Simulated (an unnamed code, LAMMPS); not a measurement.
# Li+ FSI- in diglyme and tetrahydrofuran at 350 K (144 atoms): cost and accuracy of settings, part 2 of 3

One fixed geometry of Li+ FSI- in diglyme and tetrahydrofuran at 350 K (144 atoms) is solved on a ladder of settings. A setting counts as converged where the r.m.s. difference of forces stays under 1 % of the r.m.s. force.

unnamed code; Kohn-Sham DFT, PBE+D3(BJ), PAW (set soft_2), plane waves.

The cell: 38 C, 18 O, 82 H, 1 N, 2 S, 2 F and 1 Li. The network of contacts between molecules at the start is that of the classical potential that made the cell. The density was typed from a rule of thumb and may lie off the real one at this temperature. Only the Γ point is sampled, in a cell whose shortest periodic width is 12 Å.

So far. Step 3 (Plane-wave single point): The r.m.s. force component of 0.98 eV/Å and the pressure of 3.0 GPa set the scale for the differences below.

**4. Functional HSE06+D3(BJ)**

HSE06 mixes in a quarter of exact exchange at short range, which counters self-interaction, at a higher cost. Besides, the parameters of the dispersion term change with the functional.

This step: Kohn-Sham DFT, HSE06+D3(BJ), PAW (set soft_2), plane waves (unnamed code).

input.yaml reads:

```yaml
crystal:
  lattice:
    - [11.56491, 0.0, 0.0]
    - [0.0, 11.56491, 0.0]
    - [0.0, 0.0, 11.56491]
  atoms:
    [... the 144 atom lines of step 3 ...]
kpoints:
  mp_grid: { grid: [1, 1, 1] }
hamiltonian:
  xc: hse06
  dispersion: d3bj
scf:
  occupations: { method: fixed }
output:
  forces: true
  stress: true
  populations: true
  dos:
    method: { smearing: { sigma: 0.08 } }
    de: 0.1
    projected: { site_lists: { C: [C], F: [F], H: [H], Li: [Li], "N": ["N"] } }
  eigenvalues: true
```

Started as:

```
$ dft run input.yaml --threads 4 --pin off --max-ram 8192MiB --backend cpu --events-out ev --progress --plain --runs-dir out
```

Log:

```text
Warning: output.stress: scf.convergence.dr2_threshold = 1e-7 eV (the SCF's general default) is looser than the 1.6e-9 eV advised for a printed stress (1e-10 eV for each atom of the cell: 144, of which 16 are counted). What an SCF threshold leaves in a stress goes as its square root, and in the free energy as the threshold itself, and one threshold admits the most on a small cell: [...]
Warning: output.stress: scf.exx.energy_threshold = 1e-6 eV is looser than the 1.6e-7 eV advised for a stress under a hybrid functional (1e-8 eV for each atom of the cell: 144, of which 16 are counted). Every SCF of the exchange loop can meet its threshold on dr2 while the loop round them stops early: [...]
exact exchange: scf.exx.singularity resolves to wigner_seitz, which cuts the screened interaction at the faces of the exchange supercell's Wigner-Seitz cell, so that each pair interacts once, at the shortest of its separations (the periodic images that this leaves out come, [...]
[...]
davidson cushion auto → on  (no smearing: the cushion is to keep the highest requested band from converging to the state above it; pin scf.eigensolver.cushion to override)
Crystal: 144 atoms, lattice volume = 1546.774 Å³
Basis set: ecut = 420 eV, 30215 PW (Γ), exchange–correlation on 160×160×160 points (8 copies of the dense FFT grid, shifted against one another)
Bands: 332, of which v1, the nominal top of the filled ones, is band 188 counted from 1 (187 counted from 0)
Symmetry: 1 space group operations
[...]
k-points: 1
[...]
SCF iter   1: F=—  HF=-25059.188344 eV  |F-HF|=—  |Δ(HF+E_count)|=         —  Δρ=6.26e-3  dr2=1.05e0  ethr=1.77e-3  ⟨swp⟩=9.0  Hψ=1857  notcnv=0
[...]
iter 5 solved again at ethr=1.36e-7 eV; its pass at ethr=2.15e-6 eV (dr2=5.11e-4 eV) is discarded
SCF iter   5: F=-25058.878317 eV  HF=-25058.878385 eV  |F-HF|=6.78e-5  |Δ(HF+E_count)|=   5.38e-4  Δρ=2.28e-4  dr2=5.16e-4  ethr=1.36e-7  ⟨swp⟩=3.0  Hψ=1662  notcnv=0
SCF 1 stopped early in 5 iterations: F = -25058.878317 eV  dr2 = 5.16e-4
[...]
Exchange kernel: α = 0.2500, screened, ω = 0.2079 Å⁻¹, Wigner–Seitz truncation, v(0) = 966.9444 eV·Å³, q-mesh 1×1×1, nearest image of the exchange supercell L = 11.56 Å, pair-density grid 60×60×60, without the augmentation charges, whose exchange is taken in its separable form (sized by the pseudopotential files, [...]
Frozen-core exchange: fock
SCF iter   1: F=—  HF=-25060.355584 eV  |F-HF|=—  |Δ(HF+E_count)|=         —  Δρ=5.87e-3  dr2=4.03e-1  ethr=1.37e-6  ⟨swp⟩=10.0  Hψ=2020  notcnv=0
[...]
SCF iter   6: F=—  HF=-25060.308434 eV  |F-HF|=—  |Δ(HF+E_count)|=   2.50e-3  Δρ=2.59e-4  dr2=9.97e-4  ethr=1.25e-7  ⟨swp⟩=5.0  Hψ=1146  notcnv=0
SCF iter   7: F=-25060.308145 eV  HF=-25060.308157 eV  |F-HF|=1.19e-5  |Δ(HF+E_count)|=   2.77e-4  Δρ=5.00e-5  dr2=2.86e-5  ethr=1.25e-7  ⟨swp⟩=4.0  Hψ=943  notcnv=0
SCF 2 stopped early in 7 iterations: F = -25060.308145 eV  dr2 = 2.86e-5
  Residual-converged pass: ⟨swp⟩=4.0  Hψ=852  notcnv=0  max |occ|·‖R‖ = 4.9e-6 eV (tolerance 6.7e-6 eV)  dr2=2.88e-5  dr2_onsite=8.86e-7  max |Δocc| = 0.0e0
[...]
hybrid outer 1: dexx = +1.039e-1 eV, tail = 1.09e-4 eV
[...]
Frozen-core exchange: fock
SCF iter   1: F=—  HF=-25060.307612 eV  |F-HF|=—  |Δ(HF+E_count)|=         —  Δρ=4.46e-5  dr2=2.46e-5  ethr=1.45e-7  ⟨swp⟩=8.0  Hψ=876  notcnv=0
[...]
SCF iter   5: F=-25060.307607 eV  HF=-25060.307607 eV  |F-HF|=7.93e-10  |Δ(HF+E_count)|=   4.24e-9  Δρ=4.98e-7  dr2=5.25e-9  ethr=9.34e-12 (applied; sched 5.19e-12)  ⟨swp⟩=3.0  Hψ=869  notcnv=0
SCF 3 converged in 5 iterations: F = -25060.307607 eV  dr2 = 5.25e-9
[...]
hybrid outer 2: dexx = +1.356e-6 eV, tail = 1.70e-8 eV, Δε = 1.93e-3 eV (about 3.18e-5 eV left of the loop's levels), ΔF = 1.04e-2 eV/Å (tail 8.24e-4)
hybrid SCF converged: 2 outer / 12 inner (+5 warm-up), last move |dexx| = 1.36e-6 eV, tail = 1.70e-8 eV
Stability not checked: this state was not tested for a lower state beside it, because the functional holds exact exchange (a hybrid, or Hartree-Fock), whose exchange loop this test does not read (fock_operator; see scf.lower_state_search)
Free energy (F): -25060.307607 eV
Frozen-core exchange: fock
[...]
Internal energy: -25060.307607 eV  (E = F + TS)
E sigma→0 (E₀):  -25060.307607 eV
Fermi energy:    -1.382356 eV
[...]
Σ components = -25060.307607   (vs F -25060.307607, Δ=7.28e-12)
--- Forces (eV/Å), atoms counted from 1 ---
  atom   1  C     -0.20897653    -1.49527835    -1.99924278
  atom   2  O     -0.56609996     0.34341322     0.86170517
  atom   3  C      1.13257372    -1.54756312     0.63043905
  atom   4  C      0.92212807     1.52995054    -0.93880990
[...]
atom 144  Li     0.22590653     0.20986703     0.34176578
  max |Σ_I F_I| component: 7.15e-4 eV/Å
--- Stress (GPa, compression-positive) ---
        0.307250       0.430322       0.621184
        0.430324       1.720876      -0.025190
        0.621184      -0.025189      -0.513278
  P = ⅓ Tr σ = 0.5049 GPa (5.049 kbar)
--- Band table (eV) ---
[...]
--- Löwdin populations: 144 sites ---
  site symbol       q [e]
     0      C      4.2248
     1      O      6.3850
     2      C      4.0645
[...]
143     Li      2.2086
  spilling = 0.014977 (of n_electrons = 376.000000)
```

Run time: 4.1 min. Hardware: 4 threads of Arm Neoverse V2, shared host; peak memory 4.4 GiB; 16 min of CPU time.

The program notes that the exchange threshold is loose for the stress and the SCF threshold is loose for the stress.

Forces differ from the reference by 252 meV/Å r.m.s., 26 % of their size; the pressure by -2.5 GPa and the gap by +1.5 eV. It took 4.1 min and 17 cycles; the reference's time can't be set against it, since the two runs asked for unlike analyses.

Numbers from this run:

```
free energy                                      : -25060.3076 eV
free energy per atom                             : -174.0299 eV/atom
SCF cycles                                       : 17
pressure                                         : 0.5049 GPa
r.m.s. force component                           : 0.9901 eV/Å
longest force                                    : 5.317 eV/Å
Fermi energy                                     : -1.382 eV
gap (highest filled to lowest empty level) : 5.228 eV
spilling of the projection                       : 0.01498
```

Length of the force by element and coordination:

```tsv
element	coordination	atoms	mean length of the force (eV/Å)	spread	least	most
C	all	38	2.29	0.880	0.978	5.32
F	all	2	0.856	0.387	0.469	1.24
H	all	82	1.10	0.548	0.143	3.48
Li	all	1	0.460	0	0.460	0.460
N	all	1	0.643	0	0.643	0.643
O	all	18	1.58	0.663	0.620	3.03
O	1	3	1.36	0.181	1.16	1.60
O	2	12	1.59	0.775	0.620	3.03
O	3	3	1.76	0.35	1.27	2.02
S	all	2	2.74	0.054	2.69	2.80
```

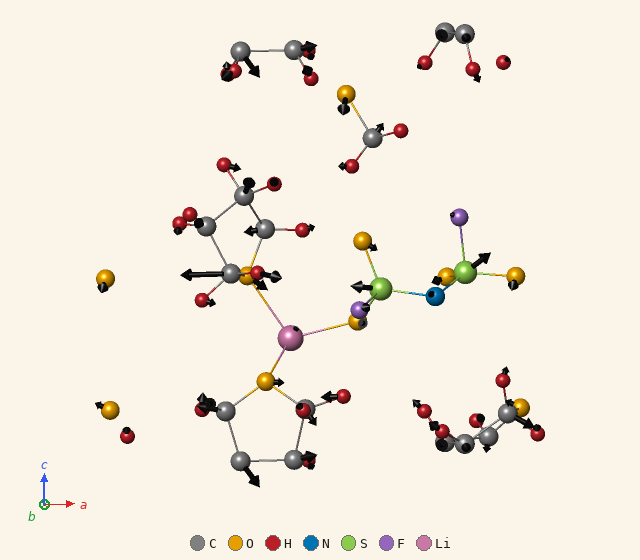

Forces as arrows; the longest in the cell is 5.32 eV/Å. Drawn is a slice 4 Å thick, seen along the normal of the ac plane. Bonds to atoms that aren't drawn are left out.

Löwdin charges by element and coordination (they lack the spilled electrons, 0.039 e an atom on average):

```tsv
element	coordination	atoms	mean charge (e)	spread	least	most
C	all	38	-0.138	0.105	-0.308	-0.0212
F	all	2	-0.425	0.0144	-0.439	-0.411
H	all	82	0.185	0.0178	0.142	0.225
Li	all	1	0.791	0	0.791	0.791
N	all	1	-0.866	0	-0.866	-0.866
O	all	18	-0.467	0.161	-0.795	-0.335
O	1	3	-0.755	0.0088	-0.768	-0.748
O	2	12	-0.410	0.117	-0.795	-0.335
O	3	3	-0.402	0.0013	-0.403	-0.400
S	all	2	2.51	0.0077	2.50	2.52
```

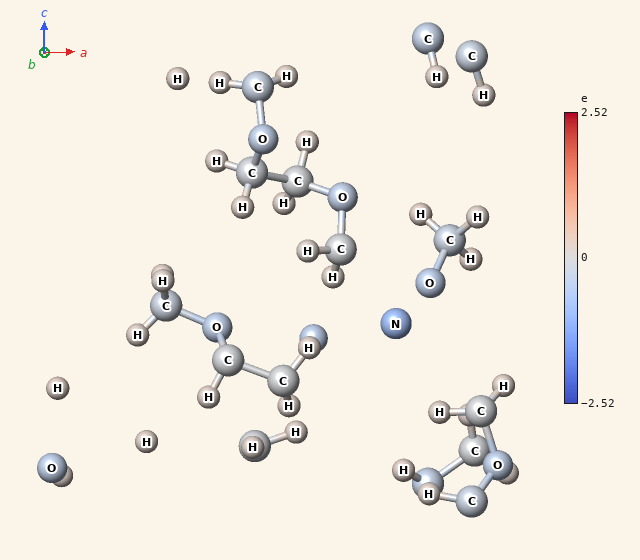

Atoms coloured by Löwdin charge. Drawn is a slice 4 Å thick, seen along the normal of the ac plane. Bonds to atoms that aren't drawn are left out.

Density of states as counts of states in windows of 1 eV (from the Fermi level), total and the larger projections:

```tsv
from (eV)	to (eV)	total	C p	H s
-10	-9	8.4	2.0	1.8
-9	-8	14.2	5.7	1.9
-8	-7	33.1	15.8	5.4
-7	-6	31.2	13.0	5.0
-6	-5	34.2	15.8	7.6
-5	-4	30.2	13.6	7.3
-4	-3	41.3	19.7	8.7
-3	-2	33.3	12.3	6.2
-2	-1	18.2	2.8	2.9
-1	0	12.5	1.7	2.3
0	1	1.6	0.2	0.2
1	5	0.0	0.0	0.0
```

The curve was stored every 0.10 eV, coarse against its broadening of 0.08 eV, so these counts are rough.

With fixed occupations the program's Fermi level is the highest filled level; weight inside the gap is the broadening of levels at its edges.

Between -26 and -10 eV lie 112 more states.

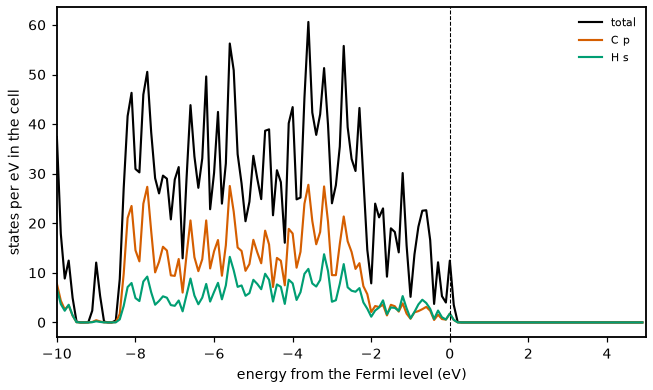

Total and projected density of states, with the broadening of the input.

Not all projections were asked for or kept, so they needn't add up to the total.

The levels nearest the highest filled one (over half full), pooled over k-points and spins:

```tsv
level less the highest filled one (eV)	occupation
-0.757	2
-0.717	2
-0.570	2
-0.542	2
-0.283	2
0	2
5.23	0
5.76	0
5.90	0
5.99	0
6.00	0
6.03	0
```

**5. Own harder PAW set (1050 eV)**

Another set of potentials is tried, to see how much of the result hangs on them. Both sets freeze the same number of core electrons. Besides, the cutoff goes from 420 to 1050 eV.

This step: Kohn-Sham DFT, PBE+D3(BJ), PAW (dft set), plane waves (unnamed code).

input.yaml, the sections that differ from step 4:

```yaml
hamiltonian:
  xc: pbe
  dispersion: d3bj
  pseudopotentials: { kind: paw, source: dft }
output:
  forces: true
  stress: true
  populations: intrinsic
  dos:
    method: { smearing: { sigma: 0.1 } }
    de: 0.1
    projected: { site_lists: { C: [C], F: [F], H: [H], Li: [Li], "N": ["N"] } }
  eigenvalues: true
# crystal, kpoints, scf: as in step 4
```

Log:

```text
[...]
Crystal: 144 atoms, lattice volume = 1546.774 Å³
Basis set: ecut = 1050 eV, 119513 PW (Γ), exchange–correlation on 288×288×288 points (8 copies of the dense FFT grid, shifted against one another)
Bands: 332, of which v1, the nominal top of the filled ones, is band 188 counted from 1 (187 counted from 0)
Symmetry: 1 space group operations
[...]
k-points: 1
[...]
SCF iter   1: F=—  HF=-25170.691990 eV  |F-HF|=—  |Δ(HF+E_count)|=         —  Δρ=1.74e-1  dr2=7.66e2  ethr=3.10e-3  ⟨swp⟩=5.0  Hψ=1375  notcnv=0  defer=138
[...]
SCF iter  13: F=—  HF=-25060.332054 eV  |F-HF|=—  |Δ(HF+E_count)|=   8.81e-7  Δρ=6.77e-6  dr2=7.55e-7  ethr=1.10e-9  ⟨swp⟩=3.0  Hψ=381  notcnv=0  defer=142
SCF iter  14: F=-25060.332054 eV  HF=-25060.332054 eV  |F-HF|=3.23e-8  |Δ(HF+E_count)|=   1.61e-7  Δρ=2.37e-6  dr2=7.75e-8  ethr=2.66e-11  ⟨swp⟩=24.0  Hψ=4215  notcnv=0
SCF 1 converged in 14 iterations: F = -25060.332054 eV  dr2 = 7.75e-8
[...]
SCF converged after 14 iterations
Free energy (F): -25060.332054 eV
[...]
Internal energy: -25060.332054 eV  (E = F + TS)
E sigma→0 (E₀):  -25060.332054 eV
Fermi energy:    -0.206918 eV
[...]
Σ components = -25060.332054   (vs F -25060.332054, Δ=0.00e0)
--- Forces (eV/Å), atoms counted from 1 ---
  atom   1  C     -0.19278346    -1.40810195    -1.66633361
  atom   2  O      0.00489640     0.53572058     0.54410048
  atom   3  C      0.83646891    -1.57051597     0.47549038
  atom   4  C      0.97041674     1.17154982    -0.79861275
[...]
atom 144  Li     0.22125231     0.20937013     0.37246508
  max |Σ_I F_I| component: 1.05e-4 eV/Å
--- Stress (GPa, compression-positive) ---
        2.721227       0.436035       0.700981
        0.436035       4.155630       0.052988
        0.700981       0.052988       2.076292
  P = ⅓ Tr σ = 2.9844 GPa (29.844 kbar)
--- Band table (eV) ---
[...]
--- intrinsic populations: 144 sites ---
  site symbol       q [e]
     0      C      4.2907
     1      O      6.4212
     2      C      4.1262
[...]
143     Li      2.2194
  spilling = 0.000000 (of n_electrons = 376.000000)
```

Wall time 95 s (4 threads); peak memory 7 GiB.

Keys that differ from the reference: hamiltonian.pseudopotentials.kind = "paw" and hamiltonian.pseudopotentials.source = "dft".

Forces differ from the reference by 9.2 meV/Å r.m.s., 0.95 % of their size. It took 95 s and 14 cycles; the reference's time can't be set against it, since the two runs asked for unlike analyses.

**6. Functional PBEsol+D3(BJ)**

PBEsol restores the gradient expansion of exchange for slowly varying densities and usually gives shorter bonds in solids than PBE. Besides, the parameters of the dispersion term change with the functional.

This step: Kohn-Sham DFT, PBEsol+D3(BJ), PAW (set soft_2), plane waves (unnamed code).

Changes to input.yaml since step 5:

```diff
@@ -10,5 +10,4 @@
 hamiltonian:
-  xc: pbe
+  xc: pbesol
   dispersion: d3bj
-  pseudopotentials: { kind: paw, source: dft }
 scf:
@@ -18,3 +17,3 @@
   stress: true
-  populations: intrinsic
+  populations: true
   dos:
```

Log:

```text
[...]
Crystal: 144 atoms, lattice volume = 1546.774 Å³
Basis set: ecut = 420 eV, 30215 PW (Γ), exchange–correlation on 160×160×160 points (8 copies of the dense FFT grid, shifted against one another)
Bands: 332, of which v1, the nominal top of the filled ones, is band 188 counted from 1 (187 counted from 0)
Symmetry: 1 space group operations
[...]
k-points: 1
[...]
SCF iter   1: F=—  HF=-24701.890102 eV  |F-HF|=—  |Δ(HF+E_count)|=         —  Δρ=7.17e-3  dr2=1.12e0  ethr=1.77e-3  ⟨swp⟩=4.0  Hψ=1257  notcnv=0  defer=141
[...]
SCF iter  10: F=—  HF=-24701.607734 eV  |F-HF|=—  |Δ(HF+E_count)|=   3.69e-7  Δρ=2.98e-6  dr2=1.38e-7  ethr=2.60e-10  ⟨swp⟩=2.0  Hψ=380  notcnv=0  defer=142
SCF iter  11: F=-24701.607734 eV  HF=-24701.607734 eV  |F-HF|=1.69e-9  |Δ(HF+E_count)|=   8.40e-8  Δρ=1.29e-6  dr2=2.61e-8  ethr=2.66e-11  ⟨swp⟩=17.0  Hψ=2575  notcnv=0
SCF 1 converged in 11 iterations: F = -24701.607734 eV  dr2 = 2.61e-8
[...]
SCF converged after 11 iterations
Free energy (F): -24701.607734 eV
[...]
Internal energy: -24701.607734 eV  (E = F + TS)
E sigma→0 (E₀):  -24701.607734 eV
Fermi energy:    -0.184471 eV
[...]
Σ components = -24701.607734   (vs F -24701.607734, Δ=0.00e0)
--- Forces (eV/Å), atoms counted from 1 ---
  atom   1  C     -0.15638812    -1.36339996    -2.11289459
  atom   2  O     -0.27636988     0.44600027     0.67582681
  atom   3  C      0.83344341    -1.23195662     0.76572488
  atom   4  C      1.28214642     1.44851616    -0.97315457
[...]
atom 144  Li     0.21869519     0.19722464     0.35074637
  max |Σ_I F_I| component: 1.16e-4 eV/Å
--- Stress (GPa, compression-positive) ---
        2.138812       0.290854       0.697843
        0.290855       3.567407      -0.036910
        0.697843      -0.036910       1.387104
  P = ⅓ Tr σ = 2.3644 GPa (23.644 kbar)
--- Band table (eV) ---
[...]
--- Löwdin populations: 144 sites ---
  site symbol       q [e]
     0      C      4.2622
     1      O      6.3552
     2      C      4.0937
[...]
143     Li      2.2234
  spilling = 0.014112 (of n_electrons = 376.000000)
```

It took 17 s on 4 threads; peak memory 1.9 GiB; 66 s of CPU time.

Forces differ from the reference by 149 meV/Å r.m.s., 15 % of their size; the pressure by -0.60 GPa and the gap by +0.019 eV.

**7. Support functions low**

The cell is solved in localised support functions.

This step: Kohn-Sham DFT, PBE+D3(BJ), PAW (set soft_2), localised support functions (low) (unnamed code).

Changes to input.yaml since step 6:

```diff
@@ -10,3 +10,3 @@
 hamiltonian:
-  xc: pbesol
+  xc: pbe
   dispersion: d3bj
@@ -14,2 +14,4 @@
   occupations: { method: fixed }
+  eigensolver: { kind: { support_functions: { accuracy: low } } }
+  max_iter: 150
 output:
```

Log:

```text
Warning: scf.eigensolver.kind.support_functions: disabling space-group detection — the functions' gradient is summed over unrotated k-points, so no spatial operation reduces the k-mesh or symmetrises the density; time reversal is kept, so that k and −k are solved as one point where they differ and the mesh holds both, and exact exchange and, on two spinor components, a DFT+U term hold to it where the run has them: [...]
settings of this run that can trade accuracy for cost: scf.eigensolver.kind.support_functions; scf.eigensolver.kind.support_functions.accuracy: low [...]
[...]
Crystal: 144 atoms, lattice volume = 1546.774 Å³
Basis set: ecut = 420 eV, 30215 PW (Γ), exchange–correlation on 180×180×180 points (8 copies of the dense FFT grid, shifted against one another)
Bands: 226, of which v1, the nominal top of the filled ones, is band 188 counted from 1 (187 counted from 0)
Symmetry: 1 space group operations
k-points: 1
[...]
SCF iter   1: F=—  HF=-25127.508501 eV  |F-HF|=—  |Δ(HF+E_count)|=         —  Δρ=1.57e-1  dr2=5.95e2  ethr=1.00e-1
[...]
SCF iter  12: F=—  HF=-25060.613293 eV  |F-HF|=—  |Δ(HF+E_count)|=   2.47e-3  Δρ=4.12e-5  dr2=6.61e-5  ethr=1.03e-7  κ⁻¹=6.1e-5(r=7)
SCF iter  13: F=-25060.617074 eV  HF=-25060.617081 eV  |F-HF|=6.59e-6  |Δ(HF+E_count)|=   3.79e-3  Δρ=2.90e-5  dr2=1.87e-5  ethr=1.76e-8
SCF 1 converged in 13 iterations: F = -25060.635975 eV  dr2 = 1.87e-5
[...]
output.dos: on the support functions the solved levels are converged up to 5.794 eV from the Fermi level, so that the curves end at 5.158 eV, below the run's highest bands: a larger scf.n_extra_bands or scf.max_iter (beside forces or a stress its default or more) can extend them
SCF converged after 13 iterations
[...]
Free energy (F): -25060.635975 eV
[...]
Internal energy: -25060.635975 eV  (E = F + TS)
E sigma→0 (E₀):  -25060.635975 eV
Fermi energy:    -0.206680 eV
[...]
Σ components = -25060.635975   (vs F -25060.635975, Δ=0.00e0)
--- Forces (eV/Å), atoms counted from 1 ---
  atom   1  C     -0.19423378    -1.41298333    -1.68230285
  atom   2  O     -0.00998515     0.53013477     0.55062236
  atom   3  C      0.85433104    -1.57024206     0.48253133
  atom   4  C      0.96549449     1.19419850    -0.79998578
[...]
atom 144  Li     0.22072094     0.20866203     0.37201324
  max |Σ_I F_I| component: 3.00e-3 eV/Å
--- Stress (GPa, compression-positive) ---
        2.686846       0.430991       0.692725
        0.430991       4.109453       0.046604
        0.692724       0.046607       2.028203
  P = ⅓ Tr σ = 2.9415 GPa (29.415 kbar)
--- Band table (eV) ---
[...]
--- Löwdin populations: 144 sites ---
  site symbol       q [e]
     0      C      4.2422
     1      O      6.3605
     2      C      4.0788
[...]
143     Li      2.2186
  spilling = 0.014606 (of n_electrons = 376.000000)
[...]
```

It took 2.2 min on 4 threads; peak memory 3.6 GiB; 8.6 min of CPU time.

The program notes that the band table was not solved further than the SCF left it and it switched symmetry off.

Keys that differ from the reference: support_functions.accuracy = "low" and scf.max_iter = 150.

Forces differ from the reference by 5.9 meV/Å r.m.s., 0.60 % of their size, within a tolerance of 1 %; the energy by -4.1 meV/atom and the pressure by -0.023 GPa. It took 2.2 min and 13 cycles; the reference's time can't be set against it, since the two runs asked for unlike analyses.

[end of part 2 of 3]

[Logs are printed without paths, hosts, clocks, repeated set-up lines and the standing remarks that a program may print on its own settings, such as how far it seeks lower states.]

[Hosts, paths, dates, database ids (printed as entryN), source tags and the programs' standing remarks are cut or masked in the printed files.]
